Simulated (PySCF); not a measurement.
# H₆OSSi₂: core binding energies at several levels of theory, part 3 of 4

PySCF 2.14.0. Atoms count from 0.

## Step 6: Core-electron binding energies: HF, X2C

What the job is given:

```
{"job": {"kind": "xps", "xc": "HF"}, "charge": 0, "multiplicity": 1}
O      2.752831    -0.587068    -0.060898
Si     1.101118    -0.712372    -0.059280
S      0.311739     1.145295     0.698934
Si    -1.791852     0.732017     0.546675
H      3.135999     0.259760     0.183574
H      0.587551    -0.947282    -1.439511
H      0.678553    -1.843061     0.814612
H     -2.178513     0.444245    -0.866611
H     -2.482651     1.958928     1.030355
H     -2.169864    -0.437998     1.394047
```

Level: delta-SCF UKS HF, pcX-2 on the ionised atom, pcseg-1 elsewhere, spin-free X2C.

Standard output:

```text
ground state, core basis on atom 0 (O), 129 functions
  cycle   1  E = -1055.83579188  |g| = 5.73e-01
  cycle   2  E = -1055.90442505  |g| = 3.27e-01
  cycle   3  E = -1055.92391913  |g| = 5.75e-02
  cycle   4  E = -1055.92504611  |g| = 1.39e-02
  cycle   5  E = -1055.92514186  |g| = 3.08e-03
  cycle   6  E = -1055.92514818  |g| = 9.28e-04
  cycle   7  E = -1055.92514893  |g| = 2.50e-04
  E(ground) = -1055.92514893 Eh
hole in O 1s of atom 0
  cycle   1  E = -1035.34160662  |g| = 2.20e+00
  cycle   2  E = -1035.87925141  |g| = 1.13e+00
  cycle   3  E = -1036.14310282  |g| = 9.59e-02
  cycle   4  E = -1036.14574089  |g| = 1.94e-02
  cycle   5  E = -1036.14609417  |g| = 9.00e-03
  cycle   6  E = -1036.14618867  |g| = 2.79e-03
  cycle   7  E = -1036.14619811  |g| = 9.47e-04
  cycle   8  E = -1036.14619925  |g| = 2.88e-04
  E(ion) = -1036.14619925 Eh   <S^2> = 0.7676   hole on atom = 1.000   binding energy = 538.213 eV
ground state, core basis on atom 1 (Si), 140 functions
  cycle   1  E = -1055.96839735  |g| = 8.22e-02
  cycle   2  E = -1055.96879254  |g| = 2.56e-02
  cycle   3  E = -1055.96888654  |g| = 1.06e-02
  cycle   4  E = -1055.96890780  |g| = 9.89e-04
  cycle   5  E = -1055.96890832  |g| = 3.57e-04
  E(ground) = -1055.96890832 Eh
hole in Si 1s of atom 1
  cycle   1  E = -986.97413343  |g| = 4.32e+00
  cycle   2  E = -987.88999459  |g| = 1.03e+00
  cycle   3  E = -988.01210457  |g| = 1.39e-01
  cycle   4  E = -988.01976329  |g| = 4.74e-02
  cycle   5  E = -988.02083438  |g| = 9.48e-03
  cycle   6  E = -988.02091458  |g| = 4.34e-03
  cycle   7  E = -988.02094459  |g| = 1.84e-03
  cycle   8  E = -988.02095371  |g| = 8.28e-04
  cycle   9  E = -988.02095580  |g| = 4.15e-04
  E(ion) = -988.02095580 Eh   <S^2> = 0.7547   hole on atom = 1.000   binding energy = 1848.958 eV
hole in Si 2p of atom 1
  cycle   1  E = -1051.69069179  |g| = 1.21e+00
  cycle   2  E = -1051.95917185  |g| = 4.37e-01
  cycle   3  E = -1052.00707010  |g| = 5.95e-02
  cycle   4  E = -1052.00892515  |g| = 2.27e-02
  cycle   5  E = -1052.00929595  |g| = 8.40e-03
  cycle   6  E = -1052.00939757  |g| = 4.79e-03
  cycle   7  E = -1052.00945682  |g| = 2.28e-03
  cycle   8  E = -1052.00947556  |g| = 1.01e-03
  cycle   9  E = -1052.00947941  |g| = 4.01e-04
  E(ion) = -1052.00947941 Eh   <S^2> = 0.7631   hole on atom = 1.002   binding energy = 107.742 eV
  2p3/2 = 107.520 eV   2p1/2 = 108.115 eV
ground state, core basis on atom 2 (S), 140 functions
  cycle   1  E = -1056.02683771  |g| = 9.81e-02
  cycle   2  E = -1056.02705209  |g| = 8.68e-03
  cycle   3  E = -1056.02706476  |g| = 3.49e-03
  cycle   4  E = -1056.02706749  |g| = 1.15e-03
  cycle   5  E = -1056.02706804  |g| = 3.77e-04
  E(ground) = -1056.02706804 Eh
hole in S 1s of atom 2
  cycle   1  E = -963.79315995  |g| = 5.05e+00
  cycle   2  E = -964.83666967  |g| = 1.15e+00
  cycle   3  E = -964.97839488  |g| = 1.26e-01
  cycle   4  E = -964.98248013  |g| = 2.48e-02
  cycle   5  E = -964.98269928  |g| = 7.33e-03
  cycle   6  E = -964.98272586  |g| = 2.38e-03
  cycle   7  E = -964.98273258  |g| = 9.68e-04
  cycle   8  E = -964.98273453  |g| = 3.50e-04
  E(ion) = -964.98273453 Eh   <S^2> = 0.7535   hole on atom = 1.000   binding energy = 2477.443 eV
hole in S 2p of atom 2
  cycle   1  E = -1049.39775983  |g| = 1.49e+00
  cycle   2  E = -1049.76857923  |g| = 5.54e-01
  cycle   3  E = -1049.82887322  |g| = 3.12e-02
  cycle   4  E = -1049.82932932  |g| = 1.52e-02
  cycle   5  E = -1049.82943796  |g| = 5.44e-03
  cycle   6  E = -1049.82946461  |g| = 1.90e-03
  cycle   7  E = -1049.82946993  |g| = 5.69e-04
  cycle   8  E = -1049.82947051  |g| = 2.29e-04
  E(ion) = -1049.82947051 Eh   <S^2> = 0.7577   hole on atom = 1.001   binding energy = 168.645 eV
  2p3/2 = 168.265 eV   2p1/2 = 169.450 eV
ground state, core basis on atom 3 (Si), 140 functions
  cycle   1  E = -1055.95822186  |g| = 7.26e-02
  cycle   2  E = -1055.95841444  |g| = 7.61e-03
  cycle   3  E = -1055.95842799  |g| = 2.33e-03
  cycle   4  E = -1055.95843008  |g| = 7.65e-04
  cycle   5  E = -1055.95843049  |g| = 2.44e-04
  E(ground) = -1055.95843049 Eh
hole in Si 1s of atom 3
  cycle   1  E = -986.98021887  |g| = 4.32e+00
  cycle   2  E = -987.91204817  |g| = 1.03e+00
  cycle   3  E = -988.02925140  |g| = 1.11e-01
  cycle   4  E = -988.03433884  |g| = 2.99e-02
  cycle   5  E = -988.03490776  |g| = 6.27e-03
  cycle   6  E = -988.03497702  |g| = 3.08e-03
  cycle   7  E = -988.03499583  |g| = 1.88e-03
  cycle   8  E = -988.03500451  |g| = 9.16e-04
  cycle   9  E = -988.03500728  |g| = 4.40e-04
  E(ion) = -988.03500728 Eh   <S^2> = 0.7554   hole on atom = 1.000   binding energy = 1848.290 eV
hole in Si 2p of atom 3
  cycle   1  E = -1051.69353705  |g| = 1.20e+00
  cycle   2  E = -1051.97378938  |g| = 4.22e-01
  cycle   3  E = -1052.01566406  |g| = 4.37e-02
  cycle   4  E = -1052.01691485  |g| = 1.70e-02
  cycle   5  E = -1052.01721094  |g| = 7.14e-03
  cycle   6  E = -1052.01733896  |g| = 4.03e-03
  cycle   7  E = -1052.01738144  |g| = 2.25e-03
  cycle   8  E = -1052.01739781  |g| = 9.74e-04
  cycle   9  E = -1052.01740105  |g| = 3.69e-04
  E(ion) = -1052.01740105 Eh   <S^2> = 0.7659   hole on atom = 1.002   binding energy = 107.241 eV
  2p3/2 = 107.029 eV   2p1/2 = 107.623 eV
```

Wall time 31 s (1 thread of Arm Neoverse N1, shared host); peak memory 0.59 GiB.

Binding energies by hole, beside the orbital energy of the ground state; the difference holds orbital relaxation and, for a density functional, its self-interaction error:

| hole | stands for | environment | ΔSCF (eV; 2p as the shell's mean) | −ε (eV) | ⟨S²⟩ |
| --- | --- | --- | --- | --- | --- |
| O1s on O0 | O0 | oxygen bonded to Si, H | 538.21 | 560.1 | 0.768 |
| Si1s on Si1 | Si1 | silicon bonded to O, S, 2 H | 1848.96 | 1877.4 | 0.755 |
| Si2p on Si1 | Si1 | silicon bonded to O, S, 2 H | 107.72 | 116.4 | 0.763 |
| S1s on S2 | S2 | sulfur bonded to 2 Si | 2477.44 | 2509.8 | 0.754 |
| S2p on S2 | S2 | sulfur bonded to 2 Si | 168.66 | 180.4 | 0.758 |
| Si1s on Si3 | Si3 | silicon bonded to S, 3 H | 1848.29 | 1877.0 | 0.755 |
| Si2p on Si3 | Si3 | silicon bonded to S, 3 H | 107.23 | 116.0 | 0.766 |

With the spin-orbit splitting: Si1 2p3/2 107.52, 2p1/2 108.11 eV; S2 2p3/2 168.26, 2p1/2 169.45 eV; Si3 2p3/2 107.03, 2p1/2 107.62 eV. The table gives each 2p level as the mean over the whole 2p shell (two parts 2p3/2, one part 2p1/2), which differs a little from the single hole in the log.

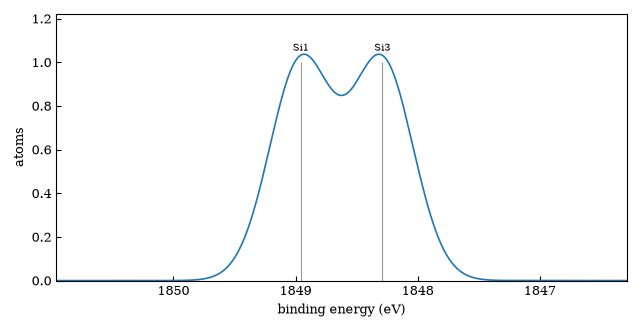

The Si1s photoelectron lines, weighted by the number of atoms. Lines are broadened to a width of 0.60 eV (Gaussian).

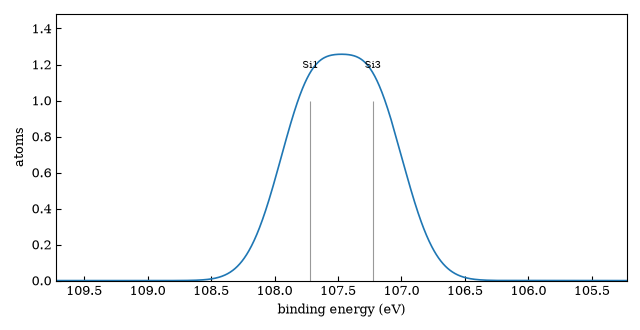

The Si2p photoelectron lines, weighted by the number of atoms. Lines are broadened to a width of 0.60 eV (Gaussian).

## Step 7: X-ray photoelectron lines: SCAN, X2C

The job, as its differences from that of step 6:

```diff
@@ -1,2 +1,2 @@
-{"job": {"kind": "xps", "xc": "HF"}, "charge": 0, "multiplicity": 1}
+{"job": {"kind": "xps", "basis": "pcX-1"}, "charge": 0, "multiplicity": 1}
 O      2.752831    -0.587068    -0.060898
```

Level: delta-SCF UKS SCAN, pcX-1 on the ionised atom, pcseg-1 elsewhere, spin-free X2C.

Standard output:

```text
ground state, core basis on atom 0 (O), 108 functions
  cycle   1  E = -1058.02594653  |g| = 8.12e-01
  cycle   2  E = -1057.65750601  |g| = 1.59e+00
  cycle   3  E = -1058.14143540  |g| = 1.33e-01
  cycle   4  E = -1058.14420614  |g| = 7.65e-02
  cycle   5  E = -1058.14602206  |g| = 1.52e-02
  cycle   6  E = -1058.14610029  |g| = 3.63e-03
  cycle   7  E = -1058.14610516  |g| = 1.50e-03
  cycle   8  E = -1058.14610514  |g| = 2.81e-04
  E(ground) = -1058.22157370 Eh
hole in O 1s of atom 0
  cycle   1  E = -1037.53621728  |g| = 2.21e+00
  cycle   2  E = -1035.51479592  |g| = 2.50e+00
  cycle   3  E = -1038.03708224  |g| = 7.28e-01
  cycle   4  E = -1038.26872246  |g| = 3.18e-01
  cycle   5  E = -1038.32524209  |g| = 1.36e-01
  cycle   6  E = -1038.33748704  |g| = 3.06e-02
  cycle   7  E = -1038.33811882  |g| = 8.28e-03
  cycle   8  E = -1038.33816528  |g| = 1.89e-03
  cycle   9  E = -1038.33816824  |g| = 1.00e-03
  cycle  10  E = -1038.33816728  |g| = 2.28e-04
  E(ion) = -1038.41566597 Eh   <S^2> = 0.7609   hole on atom = 1.000   binding energy = 538.946 eV
ground state, core basis on atom 1 (Si), 120 functions
  cycle   1  E = -1058.24102240  |g| = 1.83e-01
  cycle   2  E = -1058.24112464  |g| = 3.42e-02
  cycle   3  E = -1058.24112797  |g| = 2.04e-02
  cycle   4  E = -1058.24115847  |g| = 1.05e-02
  cycle   5  E = -1058.24118587  |g| = 6.98e-04
  cycle   6  E = -1058.24118264  |g| = 2.29e-04
  E(ground) = -1058.27785271 Eh
hole in Si 1s of atom 1
  cycle   1  E = -989.26555921  |g| = 4.35e+00
  cycle   2  E = -989.10545586  |g| = 2.22e+00
  cycle   3  E = -989.68084845  |g| = 9.69e-01
  cycle   4  E = -990.23668142  |g| = 3.64e-01
  cycle   5  E = -990.30984697  |g| = 1.26e-01
  cycle   6  E = -990.31701855  |g| = 5.36e-02
  cycle   7  E = -990.31811865  |g| = 2.05e-02
  cycle   8  E = -990.31834988  |g| = 6.49e-03
  cycle   9  E = -990.31837490  |g| = 1.36e-03
  cycle  10  E = -990.31837553  |g| = 3.73e-04
  E(ion) = -990.36435183 Eh   <S^2> = 0.7524   hole on atom = 1.000   binding energy = 1848.020 eV
hole in Si 2p of atom 1
  cycle   1  E = -1053.92381613  |g| = 1.23e+00
  cycle   2  E = -1053.60635187  |g| = 1.23e+00
  cycle   3  E = -1054.13531251  |g| = 3.98e-01
  cycle   4  E = -1054.23583008  |g| = 1.19e-01
  cycle   5  E = -1054.24321257  |g| = 4.77e-02
  cycle   6  E = -1054.24458982  |g| = 1.18e-02
  cycle   7  E = -1054.24464305  |g| = 5.63e-03
  cycle   8  E = -1054.24465757  |g| = 2.26e-03
  cycle   9  E = -1054.24466069  |g| = 2.85e-04
  E(ion) = -1054.29308849 Eh   <S^2> = 0.7520   hole on atom = 1.003   binding energy = 108.431 eV
  2p3/2 = 108.162 eV   2p1/2 = 108.788 eV
ground state, core basis on atom 2 (S), 120 functions
  cycle   1  E = -1058.28810916  |g| = 2.63e-01
  cycle   2  E = -1058.28759500  |g| = 6.90e-02
  cycle   3  E = -1058.28688110  |g| = 8.93e-02
  cycle   4  E = -1058.28904739  |g| = 7.35e-03
  cycle   5  E = -1058.28905257  |g| = 5.06e-03
  cycle   6  E = -1058.28906053  |g| = 5.32e-04
  cycle   7  E = -1058.28905972  |g| = 1.47e-04
  E(ground) = -1058.35244944 Eh
hole in S 1s of atom 2
  cycle   1  E = -966.05533390  |g| = 5.08e+00
  cycle   2  E = -966.40334653  |g| = 2.14e+00
  cycle   3  E = -966.81602113  |g| = 9.47e-01
  cycle   4  E = -967.22104616  |g| = 3.64e-01
  cycle   5  E = -967.26778980  |g| = 1.87e-01
  cycle   6  E = -967.28152371  |g| = 3.42e-02
  cycle   7  E = -967.28189801  |g| = 1.04e-02
  cycle   8  E = -967.28195573  |g| = 3.54e-03
  cycle   9  E = -967.28196523  |g| = 2.33e-04
  E(ion) = -967.33688180 Eh   <S^2> = 0.7512   hole on atom = 1.000   binding energy = 2476.660 eV
hole in S 2p of atom 2
  cycle   1  E = -1051.61153724  |g| = 1.52e+00
  cycle   2  E = -1051.54401429  |g| = 1.24e+00
  cycle   3  E = -1052.01182531  |g| = 3.08e-01
  cycle   4  E = -1052.04870054  |g| = 1.75e-01
  cycle   5  E = -1052.05854860  |g| = 6.20e-02
  cycle   6  E = -1052.06037189  |g| = 1.02e-02
  cycle   7  E = -1052.06043013  |g| = 3.80e-03
  cycle   8  E = -1052.06043998  |g| = 7.28e-04
  cycle   9  E = -1052.06043995  |g| = 1.90e-04
  E(ion) = -1052.13158611 Eh   <S^2> = 0.7532   hole on atom = 1.001   binding energy = 169.278 eV
  2p3/2 = 169.014 eV   2p1/2 = 170.247 eV
ground state, core basis on atom 3 (Si), 120 functions
  cycle   1  E = -1058.24012735  |g| = 1.83e-01
  cycle   2  E = -1058.23975723  |g| = 5.41e-02
  cycle   3  E = -1058.23930744  |g| = 6.15e-02
  cycle   4  E = -1058.24054329  |g| = 8.48e-03
  cycle   5  E = -1058.24055353  |g| = 3.44e-03
  cycle   6  E = -1058.24055421  |g| = 2.99e-04
  E(ground) = -1058.27683036 Eh
hole in Si 1s of atom 3
  cycle   1  E = -989.28085875  |g| = 4.35e+00
  cycle   2  E = -987.84921697  |g| = 2.57e+00
  cycle   3  E = -985.42649212  |g| = 2.38e+00
  cycle   4  E = -990.29714575  |g| = 2.77e-01
  cycle   5  E = -990.32171844  |g| = 1.61e-01
  cycle   6  E = -990.34021602  |g| = 3.96e-02
  cycle   7  E = -990.34096409  |g| = 2.35e-02
  cycle   8  E = -990.34119187  |g| = 8.74e-03
  cycle   9  E = -990.34123057  |g| = 2.45e-03
  cycle  10  E = -990.34123697  |g| = 9.70e-04
  cycle  11  E = -990.34123599  |g| = 3.43e-04
  E(ion) = -990.38697844 Eh   <S^2> = 0.7526   hole on atom = 1.000   binding energy = 1847.377 eV
hole in Si 2p of atom 3
  cycle   1  E = -1053.93701391  |g| = 1.23e+00
  cycle   2  E = -1053.61981572  |g| = 1.21e+00
  cycle   3  E = -1054.14797201  |g| = 4.15e-01
  cycle   4  E = -1054.25476704  |g| = 1.28e-01
  cycle   5  E = -1054.26099930  |g| = 6.05e-02
  cycle   6  E = -1054.26273957  |g| = 1.80e-02
  cycle   7  E = -1054.26288836  |g| = 5.59e-03
  cycle   8  E = -1054.26290770  |g| = 1.57e-03
  cycle   9  E = -1054.26290984  |g| = 3.22e-04
  E(ion) = -1054.31154461 Eh   <S^2> = 0.7524   hole on atom = 1.002   binding energy = 107.901 eV
  2p3/2 = 107.650 eV   2p1/2 = 108.273 eV
```

It took 31 s on 1 thread of Arm Neoverse N1, shared host; peak memory 0.52 GiB.

The holes in one table. −ε is the ground-state orbital energy:

| hole | stands for | environment | ΔSCF (eV; 2p as the shell's mean) | −ε (eV) | ⟨S²⟩ |
| --- | --- | --- | --- | --- | --- |
| O1s on O0 | O0 | oxygen bonded to Si, H | 538.95 | 516.8 | 0.761 |
| Si1s on Si1 | Si1 | silicon bonded to O, S, 2 H | 1848.02 | 1794.7 | 0.752 |
| Si2p on Si1 | Si1 | silicon bonded to O, S, 2 H | 108.37 | 97.5 | 0.752 |
| S1s on S2 | S2 | sulfur bonded to 2 Si | 2476.66 | 2414.8 | 0.751 |
| S2p on S2 | S2 | sulfur bonded to 2 Si | 169.42 | 158.0 | 0.753 |
| Si1s on Si3 | Si3 | silicon bonded to S, 3 H | 1847.38 | 1794.3 | 0.753 |
| Si2p on Si3 | Si3 | silicon bonded to S, 3 H | 107.86 | 97.1 | 0.752 |

With the spin-orbit splitting: Si1 2p3/2 108.16, 2p1/2 108.79 eV; S2 2p3/2 169.01, 2p1/2 170.25 eV; Si3 2p3/2 107.65, 2p1/2 108.27 eV. The table gives each 2p level as the mean over the whole 2p shell (two parts 2p3/2, one part 2p1/2), which differs a little from the single hole in the log.

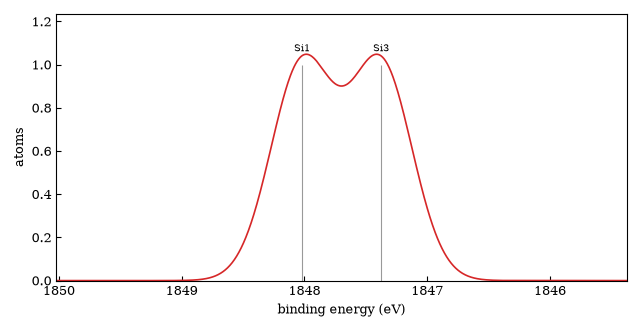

The Si1s photoelectron lines, weighted by the number of atoms. Lines are broadened to a width of 0.60 eV (Gaussian).

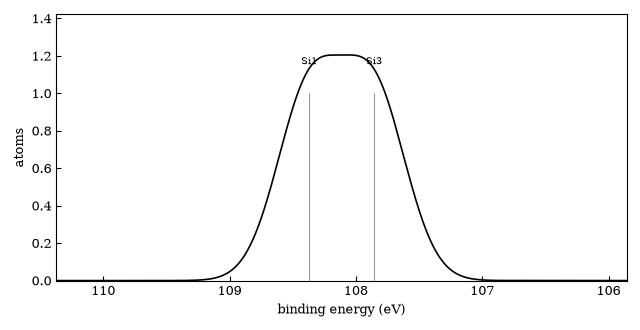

The Si2p photoelectron lines, weighted by the number of atoms. Lines are broadened to a width of 0.60 eV (Gaussian).

[end of part 3 of 4]
